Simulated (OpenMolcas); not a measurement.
# N2 (nitrogen) at O3LYP/cc-pVTZ (Cholesky decomposition)

Aim: the vertical singlet–triplet gap of N2 (nitrogen) at O3LYP/cc-pVTZ (Cholesky decomposition), from 2 runs. 

Program for the calculation: OpenMolcas 26.06.

## (1) The system as given

N2: 2 atoms, total charge 0, spin state singlet. As SMILES, `N#N`. The shape is that of a PBE0-D4/def2-TZVP optimisation.

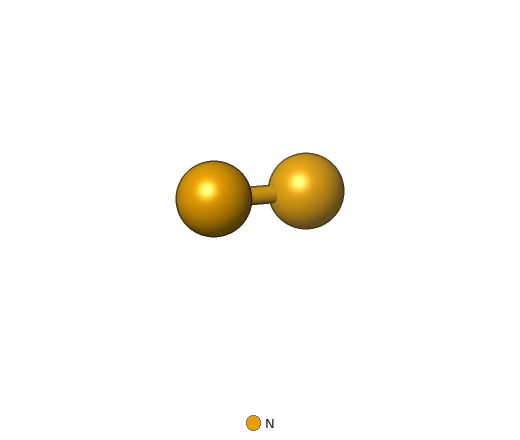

Viewed from a chosen angle; nitrogen amber.

## (2) The energy at O3LYP/cc-pVTZ (Cholesky decomposition)

job.inp

```
&GATEWAY
 BasLib=$CurrDir
 Coord
 2
 bohr
 N      0.87966751    -0.28402584     0.45315632
 N     -0.87966751     0.28402584    -0.45315632
 Basis=cc-pVTZ
 Group=NoSym

&SEWARD
 High

&SCF
 KSDFT=O3LYP
 PrOrbitals=0
```

The basis set cc-pVTZ is read from a file made from the Basis Set Exchange's data (not shown).

Launch:

```console
export MOLCAS_MEM=1860
pymolcas job.inp > job.log
```

The log of the run:

```text
--- Start Module: gateway ---
[...]
--- Stop Module: gateway /rc=_RC_ALL_IS_WELL_ ---
--- Start Module: seward ---
[...]
      Basis functions           60
--- Stop Module: seward /rc=_RC_ALL_IS_WELL_ ---
--- Start Module: scf ---
[...]
       Convergence after   9 Iterations
[...]
::    Total KS-DFT energy                            -109.5326589463
[...]
      Total spin, S                                     0.0000000000
[...]
      Total electronic charge=   14.000000
      Total            charge=   -0.000000
[...]
      Dipole Moment (debye):
      Origin of the operator (angstrom)=    0.0000    0.0000    0.0000
                   X=  7.4352E-07               Y= -2.3972E-07               Z=  3.8235E-07           Total=  8.6976E-07
      Quadrupole Moment (debye*angstrom):
[...]
--- Stop Module: scf /rc=_RC_ALL_IS_WELL_ ---
[...]
```

Run time: 2.4 s. Hardware: 1 thread of AMD EPYC 9R45 (Zen 5), shared host; peak memory 0.09 GiB.

## (3) The triplet, same level

job.inp

```
&GATEWAY
  BasLib = $CurrDir
  Coord
  2
  bohr
  N      0.87966751    -0.28402584     0.45315632
  N     -0.87966751     0.28402584    -0.45315632
  Basis = cc-pVTZ
  Group = NoSym

&SEWARD
  High

&SCF
  UHF
  Spin = 3
  KSDFT = O3LYP
  PrOrbitals = 0
```

The basis set cc-pVTZ is read from a file made from the Basis Set Exchange's data (not shown).

Launch:

```console
export MOLCAS_MEM=1860
pymolcas job.inp > job.log
```

The log of the run:

```text
--- Start Module: gateway ---
[...]
--- Stop Module: gateway /rc=_RC_ALL_IS_WELL_ ---
--- Start Module: seward ---
[...]
      Basis functions           60
--- Stop Module: seward /rc=_RC_ALL_IS_WELL_ ---
--- Start Module: scf ---
[...]
       Convergence after  20 Iterations
[...]
::    Total KS-DFT energy                            -109.2497799937
[...]
      Total spin, S                                     1.0018778860
[...]
      Total electronic charge=   14.000000
      Total            charge=   -0.000000
[...]
      Dipole Moment (debye):
      Origin of the operator (angstrom)=    0.0000    0.0000    0.0000
                   X= -8.1304E-07               Y=  2.6168E-07               Z= -4.1804E-07           Total=  9.5093E-07
      Quadrupole Moment (debye*angstrom):
[...]
--- Stop Module: scf /rc=_RC_ALL_IS_WELL_ ---
[...]
```

Wall time 4.8 s (1 thread of AMD EPYC 9R45 (Zen 5), shared host); peak memory 0.09 GiB.

## (4) Outcome

Level: O3LYP/cc-pVTZ (Cholesky decomposition).

| quantity | value |
| --- | --- |
| singlet: total energy | -109.53266 Eh |
| singlet: dipole moment | 0.00 D |
| singlet: HOMO energy | -10.99 eV |
| singlet: LUMO energy | -0.92 eV |
| singlet: HOMO–LUMO gap | 10.07 eV |
| triplet: total energy | -109.24978 Eh |
| triplet: dipole moment | 0.00 D |
| triplet: HOMO energy (highest over α and β) | -3.28 eV |
| triplet: ⟨S²⟩ | 2.006 |
| vertical energy of the triplet above the singlet | 7.698 eV |

At this shape the triplet lies 7.70 eV (743 kJ/mol) above the singlet.
